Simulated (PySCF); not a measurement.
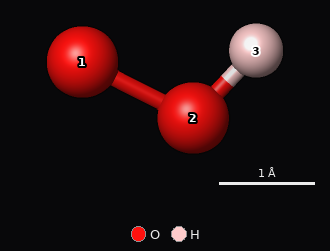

Figure 1. The starting structure (ball-and-stick view, seen on its broad side; atoms are numbered from 1 in the order of the input). Bond lengths as drawn: H–O 0.97 Å and O–O 1.31 Å.

**HO$_{2}$: geometry relaxation**

System: HO$_{2}$ (hydroperoxy), multiplicity 2.
Method: wB97X/def2-TZVP, UKS (PySCF 2.14.0).

The geometry comes from this level: PBE0-D4/def2-TZVP symmetrised. Figures and captions count atoms from 1; the log counts them from 0 in places.

Input file (run.py)
```python
import numpy
from pyscf import gto, dft, symm
from pyscf.hessian import thermo
from pyscf.geomopt.geometric_solver import kernel as optimise

system = gto.Mole()
system.atom = '''
O       -0.082774       0.677359       0.029935
O        0.027836      -0.623991      -0.053855
H        0.872066      -0.847141       0.379675
'''
system.spin = 1
system.verbose = 3
system.basis = 'def2-tzvp'
system.max_memory = 1860
system.build()

calc0 = dft.UKS(system)
calc0.xc = 'wb97x'
calc0.grids.level = 4
calc0.conv_tol = 1e-10
converged, mol_eq = optimise(calc0, maxsteps=80)
print('converged:', converged)
print(mol_eq.tostring())

calc0.reset(mol_eq)
system = mol_eq
calc0.kernel()
e_final = calc0.e_tot
print(f'total energy: {e_final:.8f} hartree')
hess = calc0.Hessian().kernel()
modes = thermo.harmonic_analysis(system, hess)
print('frequencies (1/cm)', numpy.round(modes['freq_wavenumber'], 1))
symm.geom.TOLERANCE = 1e-3  # for the symmetry number
th = thermo.thermo(calc0, modes['freq_au'], 298.15, 101325)
thermo.dump_thermo(system, th)
```

Run on 1 thread of Arm Neoverse V1, 24 GiB of memory available, shared host.

Command:
```bash
OMP_NUM_THREADS=1 python run.py
```

Output
```
#|     Arguments passed to driver run_optimizer():      |#
customengine              <pyscf.geomopt.geometric_solver.PySCFEngine object>
maxiter                   80
----------------------------------------------------------
Custom engine selected.
Bonds will be generated from interatomic distances less than 1.20 times sum of covalent radii
9 internal coordinates being used (instead of 9 Cartesians)
Internal coordinate system (atoms numbered from 1):
Distance 1-2
Distance 2-3
Angle 1-2-3
Translation-X 1-3
Translation-Y 1-3
Translation-Z 1-3
Rotation-A 1-3
Rotation-B 1-3
Rotation-C 1-3
<class 'geometric.internal.Distance'> : 2
<class 'geometric.internal.Angle'> : 1
<class 'geometric.internal.TranslationX'> : 1
<class 'geometric.internal.TranslationY'> : 1
<class 'geometric.internal.TranslationZ'> : 1
<class 'geometric.internal.RotationA'> : 1
<class 'geometric.internal.RotationB'> : 1
<class 'geometric.internal.RotationC'> : 1
> ===== Optimization Info: ====
> Job type: Energy minimization
> Maximum number of optimization cycles: 80
> Initial / maximum trust radius (Angstrom): 0.100 / 0.300
> Convergence Criteria:
> Will converge when all 5 criteria are reached:
>  |Delta-E| < 1.00e-06
>  RMS-Grad  < 3.00e-04
>  Max-Grad  < 4.50e-04
>  RMS-Disp  < 1.20e-03
>  Max-Disp  < 1.80e-03
> === End Optimization Info ===

Geometry optimization cycle 1
Cartesian coordinates (Angstrom)
 Atom        New coordinates             dX        dY        dZ
   O  -0.082774   0.677359   0.029935    0.000000  0.000000  0.000000
   O   0.027836  -0.623991  -0.053855    0.000000  0.000000  0.000000
   H   0.872066  -0.847141   0.379675    0.000000  0.000000  0.000000

WARN: Mole.unit (angstrom) is changed to Bohr

WARN: HOMO -0.290168574517359 >= LUMO -0.290168574517374

converged SCF energy = -150.934492585297  <S^2> = 0.75394135  2S+1 = 2.0039375
--------------- UKS_Scanner gradients ---------------
         x                y                z
0 O    -0.0001438822     0.0007783291     0.0000088717
1 O    -0.0014518956    -0.0002374542    -0.0008177121
2 H     0.0015991805    -0.0005458807     0.0007964363
----------------------------------------------
cycle 1: E = -150.934492585  dE = -150.934  norm(grad) = 0.00263615
Step    0 : Gradient = 1.522e-03/1.868e-03 (rms/max) Energy = -150.9344925853
Hessian Eigenvalues: 5.00000e-02 5.00000e-02 5.00000e-02 ... 1.60000e-01 5.23842e-01 6.48265e-01

Geometry optimization cycle 2
Cartesian coordinates (Angstrom)
 Atom        New coordinates             dX        dY        dZ
   O  -0.082117   0.676471   0.030172    0.000657 -0.000888  0.000237
   O   0.028202  -0.624263  -0.053523    0.000366 -0.000272  0.000332
   H   0.870936  -0.845822   0.379500   -0.001130  0.001319 -0.000175
converged SCF energy = -150.934496631326  <S^2> = 0.75393632  2S+1 = 2.0039325
--------------- UKS_Scanner gradients ---------------
         x                y                z
0 O     0.0000693361    -0.0000201209     0.0000365987
1 O    -0.0002077061    -0.0000483399    -0.0001233368
2 H     0.0001412975     0.0000636326     0.0000742360
----------------------------------------------
cycle 2: E = -150.934496631  dE = -4.04603e-06  norm(grad) = 0.000311075
Step    1 : Displace = 1.228e-03/1.688e-03 (rms/max) Trust = 1.000e-01 (=) Grad = 1.796e-04/2.464e-04 (rms/max) E (change) = -150.9344966313 (-4.046e-06) Quality = 1.023
Hessian Eigenvalues: 4.99024e-02 5.00000e-02 5.00000e-02 ... 1.69414e-01 4.75548e-01 6.56223e-01

Geometry optimization cycle 3
Cartesian coordinates (Angstrom)
 Atom        New coordinates             dX        dY        dZ
   O  -0.082424   0.676686   0.030015   -0.000306  0.000215 -0.000156
   O   0.028467  -0.624029  -0.053174    0.000265  0.000234  0.000349
   H   0.870878  -0.846108   0.379730   -0.000058 -0.000285  0.000230
converged SCF energy = -150.934496709625  <S^2> = 0.75393609  2S+1 = 2.0039322
--------------- UKS_Scanner gradients ---------------
         x                y                z
0 O    -0.0000397880     0.0000586126    -0.0000138930
1 O     0.0001039486    -0.0000223370     0.0000481128
2 H    -0.0000611183    -0.0000412064    -0.0000468474
----------------------------------------------
cycle 3: E = -150.93449671  dE = -7.82992e-08  norm(grad) = 0.000162661
```

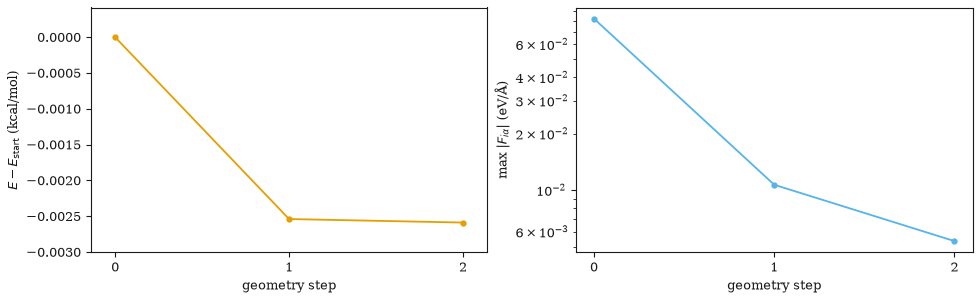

Figure 2. Progress of the relaxation, step by step (steps are counted from 0). No atom moves by more than 0.005 Å after the best rigid fit. The energy falls by next to nothing (0.0 kcal/mol) in 2 geometry steps. Largest force component: 0.082 eV/Å at the start, 0.0053 eV/Å at the end.

```
Step    2 : Displace = 3.759e-04/3.906e-04 (rms/max) Trust = 1.414e-01 (+) Grad = 9.391e-05/1.167e-04 (rms/max) E (change) = -150.9344967096 (-7.830e-08) Quality = 0.553
Hessian Eigenvalues: 4.99024e-02 5.00000e-02 5.00000e-02 ... 1.69414e-01 4.75548e-01 6.56223e-01
Converged! =D

converged: True
O          -0.08242390        0.67668583        0.03001512
O           0.02846667       -0.62402863       -0.05317361
H           0.87087770       -0.84610785        0.37972985

WARN: HOMO -0.290143056563259 >= LUMO -0.290143056563259

converged SCF energy = -150.934496709683  <S^2> = 0.753936  2S+1 = 2.0039321
total energy: -150.93449671 hartree
frequencies (1/cm) [1253.8 1465.2 3671.6]
temperature 298.1500 [K]
pressure 101325.00 [Pa]
Rotational constants [GHz] 627.94682 34.70021 32.88309
Symmetry number 1
Zero-point energy (ZPE) 0.01456 [Eh]   38224.345 [J/mol]
                           tot       elec      trans        rot        vib
Entropy [J/mol/K]       228.428      5.763    152.355     70.114      0.196
Cv [J/mol/K]             26.018      0.000     12.472     12.472      1.075
Cp [J/mol/K]             34.332      0.000     20.786     12.472      1.075
Internal energy [J/mol]                      3718.434   3718.434  38274.686
Internal energy [Eh]   -150.91709  -150.93450
Enthalpy [J/mol]                             6197.391   3718.434  38274.686
Enthalpy [Eh]          -150.91614
Gibbs free energy [J/mol]                  -39227.386 -17185.978  38216.388
Gibbs free energy [Eh] -150.94208
```

Trajectory as extended XYZ (Å, eV, eV/Å), 3 frames, from step=0 to step=2
```
3
Properties=species:S:1:pos:R:3:forces:R:3 step=0 energy=-4107.13678
O    -0.0828    0.6774    0.0299    0.0074  -0.0400  -0.0005
O     0.0278   -0.6240   -0.0539    0.0747   0.0122   0.0420
H     0.8721   -0.8471    0.3797   -0.0822   0.0281  -0.0410
3
Properties=species:S:1:pos:R:3:forces:R:3 step=1 energy=-4107.13689
O    -0.0821    0.6765    0.0302   -0.0036   0.0010  -0.0019
O     0.0282   -0.6243   -0.0535    0.0107   0.0025   0.0063
H     0.8709   -0.8458    0.3795   -0.0073  -0.0033  -0.0038
3
Properties=species:S:1:pos:R:3:forces:R:3 step=2 energy=-4107.13689
O    -0.0824    0.6767    0.0300    0.0020  -0.0030   0.0007
O     0.0285   -0.6240   -0.0532   -0.0053   0.0011  -0.0025
H     0.8709   -0.8461    0.3797    0.0031   0.0021   0.0024
```

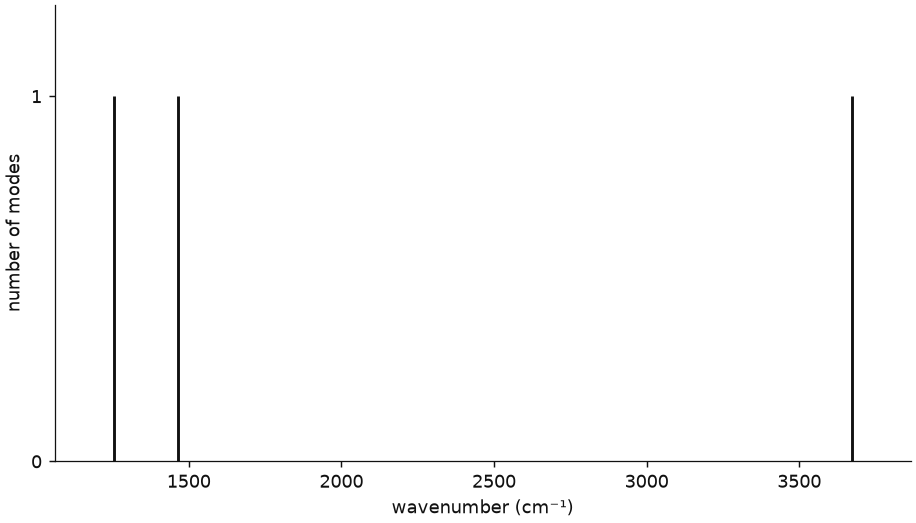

Figure 3. Harmonic vibrational wavenumbers from the force constants; neighbouring modes closer than 11 cm⁻¹ are counted in one stick. 3 modes from 1254 to 3672 cm⁻¹, none imaginary.

Summary

```csv
quantity,value
outcome,converged
total energy,−150.934497 hartree
basis functions,68
⟨S²⟩,0.754
zero-point energy,0.014559 hartree
dipole moment,2.32 D
"wavenumbers, lowest and highest",1254 and 3672 cm⁻¹
wall time,1.8 min
peak memory,1.1 GiB
```
